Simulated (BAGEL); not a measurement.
# C2H6Zn (SMILES [CH3][Zn][CH3]) at 3 levels

Aim: a comparison of 3 runs (B3LYP/cc-pVDZ, PBE0/cc-pVDZ, RI-MP2/cc-pVDZ) of C2H6Zn. 

The results are computed with BAGEL 1.2.2.

2 further runs of the same task are left out: 2 that didn't finish.

## (1) Starting point

C2H6Zn: 9 atoms, total charge 0, spin state singlet. As SMILES, `[CH3][Zn][CH3]`. The shape is that of a PBE0-D4/def2-TZVP optimisation.

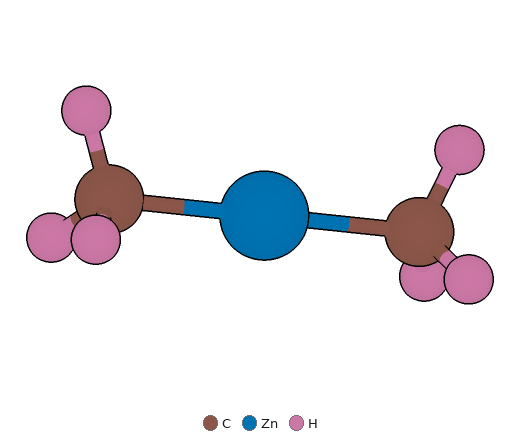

The structure, seen from a chosen angle (carbon brown, zinc blue, hydrogen pink).

## (2) The energy at B3LYP/cc-pVDZ (density fitting with qzvpp-jkfit) (run 1)

Input file input.json:

```json
{ "bagel": [

{
  "title": "molecule",
  "basis": "cc-pvdz.json",
  "df_basis": "qzvpp-jkfit",
  "angstrom": true,
  "geometry": [
    { "atom": "C", "xyz": [   -0.934300,    1.300600,   -1.087000 ] },
    { "atom": "Zn", "xyz": [    0.010100,   -0.005000,   -0.002000 ] },
    { "atom": "C", "xyz": [    0.954000,   -1.310800,    1.083200 ] },
    { "atom": "H", "xyz": [   -1.806900,    0.853700,   -1.571000 ] },
    { "atom": "H", "xyz": [   -0.287700,    1.703200,   -1.871400 ] },
    { "atom": "H", "xyz": [   -1.283400,    2.139700,   -0.479300 ] },
    { "atom": "H", "xyz": [    0.467300,   -2.288700,    1.035600 ] },
    { "atom": "H", "xyz": [    1.985500,   -1.434900,    0.742600 ] },
    { "atom": "H", "xyz": [    0.983900,   -1.004000,    2.132200 ] }
  ]
},
{
  "title": "ks",
  "xc_func": "b3lyp"
},
{
  "title": "print",
  "file": "orbitals.molden",
  "orbitals": true
}

]}
```

The basis set cc-pVDZ is read from a file made from the Basis Set Exchange's data (not shown).

On the command line:

```bash
$ BAGEL_NUM_THREADS=1 BAGEL input.json > input.out
```

Log:

```text
* using 1 threads per process

  ===============================================================
  ===============================================================

  *** Geometry ***

  { "atom" : "C", "xyz" : [     -1.765571,      2.457778,     -2.054132 ] },
  { "atom" : "Zn", "xyz" : [      0.019086,     -0.009449,     -0.003779 ] },
  { "atom" : "C", "xyz" : [      1.802799,     -2.477053,      2.046951 ] },
  { "atom" : "H", "xyz" : [     -3.414546,      1.613259,     -2.968760 ] },
  { "atom" : "H", "xyz" : [     -0.543674,      3.218582,     -3.536433 ] },
  { "atom" : "H", "xyz" : [     -2.425275,      4.043447,     -0.905746 ] },
  { "atom" : "H", "xyz" : [      0.883069,     -4.325016,      1.957000 ] },
  { "atom" : "H", "xyz" : [      3.752051,     -2.711568,      1.403311 ] },
  { "atom" : "H", "xyz" : [      1.859302,     -1.897285,      4.029274 ] },

  Number of auxiliary basis functions:      522

  Since a DF basis is specified, we compute 2- and 3-index integrals:
    o Being stored without compression. Storage requirement is 0.043 GB

  Number of basis functions:      101
  Number of electrons      :       48

    * METHOD: MOLECULE                             0.31

  *** Kohn-Sham DFT ***

    * Removing 15173 points whose weight is below 1.00e-10
    * Grid points: 118981

  === Nuclear Repulsion ===
   164.8545286034

       - DIIS with orbital gradients will be used.

  === KS iteration (b3lyp / cc-pvdz.json) ===
      0      -1636.34004986          0.13243439           0.58
      1      -1643.53981252          0.20232699           0.61
      2      -1546.93822700          0.15900741           0.53
      3      -1711.15398507          0.22288287           0.50
      4      -1800.70640955          0.17731393           0.49
      5      -1795.18115008          0.26630152           0.49
[... 17 lines of this table left out ...]
     23      -1859.30362995          0.00000004           0.48
     24      -1859.30362995          0.00000001           0.46
    * SCF iteration converged.

    * Permanent dipole moment:
           (   -0.000089,    -0.000049,     0.000058) a.u.

    * METHOD: KS                                  13.76

    * METHOD: PRINT                                0.01

  ===============================================================
```

Wall time 15 s (1 thread of Intel Xeon 6975P-C (Granite Rapids), shared host); peak memory 0.56 GiB.

## (3) A single-point energy at PBE0/cc-pVDZ (density fitting with qzvpp-jkfit) (run 2)

Input file job.json:

```json
{ "bagel" : [

{
  "title" : "molecule",
  "basis" : "cc-pvdz.json",
  "df_basis" : "qzvpp-jkfit",
  "angstrom" : "true",
  "geometry" : [
    { "atom" : "C", "xyz" : [      -0.934300,       1.300600,      -1.087000 ] },
    { "atom" : "Zn", "xyz" : [       0.010100,      -0.005000,      -0.002000 ] },
    { "atom" : "C", "xyz" : [       0.954000,      -1.310800,       1.083200 ] },
    { "atom" : "H", "xyz" : [      -1.806900,       0.853700,      -1.571000 ] },
    { "atom" : "H", "xyz" : [      -0.287700,       1.703200,      -1.871400 ] },
    { "atom" : "H", "xyz" : [      -1.283400,       2.139700,      -0.479300 ] },
    { "atom" : "H", "xyz" : [       0.467300,      -2.288700,       1.035600 ] },
    { "atom" : "H", "xyz" : [       1.985500,      -1.434900,       0.742600 ] },
    { "atom" : "H", "xyz" : [       0.983900,      -1.004000,       2.132200 ] }
  ]
},

{ "title" : "ks", "xc_func" : "pbe0" },

{ "title" : "print", "file" : "orbitals.molden", "orbitals" : "true" }

]}
```

The basis set cc-pVDZ is read from a file made from the Basis Set Exchange's data (not shown).

On the command line:

```bash
$ BAGEL_NUM_THREADS=1 BAGEL job.json > job.out
```

Log:

```text
* using 1 threads per process

  ===============================================================
  ===============================================================

  *** Geometry ***

  { "atom" : "C", "xyz" : [     -1.765571,      2.457778,     -2.054132 ] },
  { "atom" : "Zn", "xyz" : [      0.019086,     -0.009449,     -0.003779 ] },
  { "atom" : "C", "xyz" : [      1.802799,     -2.477053,      2.046951 ] },
  { "atom" : "H", "xyz" : [     -3.414546,      1.613259,     -2.968760 ] },
  { "atom" : "H", "xyz" : [     -0.543674,      3.218582,     -3.536433 ] },
  { "atom" : "H", "xyz" : [     -2.425275,      4.043447,     -0.905746 ] },
  { "atom" : "H", "xyz" : [      0.883069,     -4.325016,      1.957000 ] },
  { "atom" : "H", "xyz" : [      3.752051,     -2.711568,      1.403311 ] },
  { "atom" : "H", "xyz" : [      1.859302,     -1.897285,      4.029274 ] },

  Number of auxiliary basis functions:      522

  Since a DF basis is specified, we compute 2- and 3-index integrals:
    o Being stored without compression. Storage requirement is 0.043 GB

  Number of basis functions:      101
  Number of electrons      :       48

    * METHOD: MOLECULE                             0.37

  *** Kohn-Sham DFT ***

    * Removing 15173 points whose weight is below 1.00e-10
    * Grid points: 118981

  === Nuclear Repulsion ===
   164.8545286034

       - DIIS with orbital gradients will be used.

  === KS iteration (pbe0 / cc-pvdz.json) ===
      0      -1635.97805040          0.13303477           0.58
      1      -1644.05816893          0.20437262           0.79
      2      -1546.87117507          0.15750930           0.77
      3      -1707.76958489          0.21453994           0.62
      4      -1799.59556756          0.18167256           0.57
      5      -1762.78345424          0.34002292           0.48
[... 16 lines of this table left out ...]
     22      -1858.89696475          0.00000002           0.50
     23      -1858.89696475          0.00000001           0.50
    * SCF iteration converged.

    * Permanent dipole moment:
           (   -0.000101,    -0.000052,     0.000062) a.u.

    * METHOD: KS                                  13.62

    * METHOD: PRINT                                0.02

  ===============================================================
```

Wall time 15 s (1 thread of Intel Xeon 6975P-C (Granite Rapids), shared host); peak memory 0.56 GiB.

## (4) A single-point energy at RI-MP2/cc-pVDZ (density fitting with qzvpp-jkfit) (run 3)

Input file mp2.json:

```json
{ "bagel" : [

{
  "title" : "molecule",
  "basis" : "cc-pvdz.json",
  "df_basis" : "qzvpp-jkfit",
  "angstrom" : "true",
  "geometry" : [
    { "atom" : "C", "xyz" : [      -0.934300,       1.300600,      -1.087000 ] },
    { "atom" : "Zn", "xyz" : [       0.010100,      -0.005000,      -0.002000 ] },
    { "atom" : "C", "xyz" : [       0.954000,      -1.310800,       1.083200 ] },
    { "atom" : "H", "xyz" : [      -1.806900,       0.853700,      -1.571000 ] },
    { "atom" : "H", "xyz" : [      -0.287700,       1.703200,      -1.871400 ] },
    { "atom" : "H", "xyz" : [      -1.283400,       2.139700,      -0.479300 ] },
    { "atom" : "H", "xyz" : [       0.467300,      -2.288700,       1.035600 ] },
    { "atom" : "H", "xyz" : [       1.985500,      -1.434900,       0.742600 ] },
    { "atom" : "H", "xyz" : [       0.983900,      -1.004000,       2.132200 ] }
  ]
},

{
  "title" : "hf"
},

{
  "title" : "mp2",
  "ncore" : 7
}

]}
```

The basis set cc-pVDZ is read from a file made from the Basis Set Exchange's data (not shown).

On the command line:

```bash
$ BAGEL_NUM_THREADS=1 BAGEL mp2.json > mp2.out
```

Log:

```text
* using 1 threads per process

  ===============================================================
  ===============================================================

  *** Geometry ***

  { "atom" : "C", "xyz" : [     -1.765571,      2.457778,     -2.054132 ] },
  { "atom" : "Zn", "xyz" : [      0.019086,     -0.009449,     -0.003779 ] },
  { "atom" : "C", "xyz" : [      1.802799,     -2.477053,      2.046951 ] },
  { "atom" : "H", "xyz" : [     -3.414546,      1.613259,     -2.968760 ] },
  { "atom" : "H", "xyz" : [     -0.543674,      3.218582,     -3.536433 ] },
  { "atom" : "H", "xyz" : [     -2.425275,      4.043447,     -0.905746 ] },
  { "atom" : "H", "xyz" : [      0.883069,     -4.325016,      1.957000 ] },
  { "atom" : "H", "xyz" : [      3.752051,     -2.711568,      1.403311 ] },
  { "atom" : "H", "xyz" : [      1.859302,     -1.897285,      4.029274 ] },

  Number of auxiliary basis functions:      522

  Since a DF basis is specified, we compute 2- and 3-index integrals:
    o Being stored without compression. Storage requirement is 0.043 GB

  Number of basis functions:      101
  Number of electrons      :       48

    * METHOD: MOLECULE                             0.31

  *** RHF ***

  === Nuclear Repulsion ===
   164.8545286034

      * DIIS with orbital gradients will be used.

  === RHF iteration (cc-pvdz.json) ===
      0      -1856.88704641          0.01510934           0.08
      1      -1857.01349602          0.00856550           0.07
      2      -1857.04944127          0.00261823           0.07
      3      -1857.05197143          0.00101771           0.07
      4      -1857.05253329          0.00008128           0.07
      5      -1857.05254215          0.00002181           0.07
      6      -1857.05254291          0.00000611           0.07
      7      -1857.05254297          0.00000136           0.10
      8      -1857.05254297          0.00000044           0.08
      9      -1857.05254297          0.00000030           0.08
     10      -1857.05254297          0.00000004           0.08
     11      -1857.05254297          0.00000001           0.08
     12      -1857.05254297          0.00000000           0.08
    * SCF iteration converged.

    * Permanent dipole moment:
           (   -0.000198,    -0.000090,     0.000089) a.u.

    * METHOD: HF                                   1.30

  *** RHF ***

  === Nuclear Repulsion ===
   164.8545286034

      * DIIS with orbital gradients will be used.

  === RHF iteration (cc-pvdz.json) ===
      0      -1857.05254297          0.00000000           0.07
    * SCF iteration converged.

    * Permanent dipole moment:
           (   -0.000198,    -0.000090,     0.000089) a.u.

  === DF-MP2 calculation ===

    * freezing 7 orbitals
    * 3-index integral transformation done
    * assembly done

      MP2 correlation energy:   -0.9551326394      0.07

      MP2 total energy:       -1858.0076756140

    * METHOD: MP2                                  0.24

  ===============================================================
```

Wall time 2.8 s (1 thread of Intel Xeon 6975P-C (Granite Rapids), shared host); peak memory 0.15 GiB.

## (5) All runs side by side

| run | level | frozen core orbitals | energy (Eh) | dipole moment (D) | HOMO energy (eV) | LUMO energy (eV) | wall time |
| --- | --- | --- | --- | --- | --- | --- | --- |
| 1 | B3LYP/cc-pVDZ (density fitting with qzvpp-jkfit) | – | -1859.303630 | 0.00 | -6.82 | -0.06 | 15 s |
| 2 | PBE0/cc-pVDZ (density fitting with qzvpp-jkfit) | – | -1858.896965 | 0.00 | -7.07 | 0.22 | 15 s |
| 3 | RI-MP2/cc-pVDZ (density fitting with qzvpp-jkfit) | 7 | -1858.007676 | – | – | – | 2.8 s |

## (6) What came out

```
                                          quantity           value
                               run 3: total energy  -1858.00768 Eh
run 3: correlation energy (7 core orbitals frozen)      -955.1 mEh
```

What this shows: Totals of different functionals can't be ranked against each other. All runs together took 33 s, the longest 15 s.
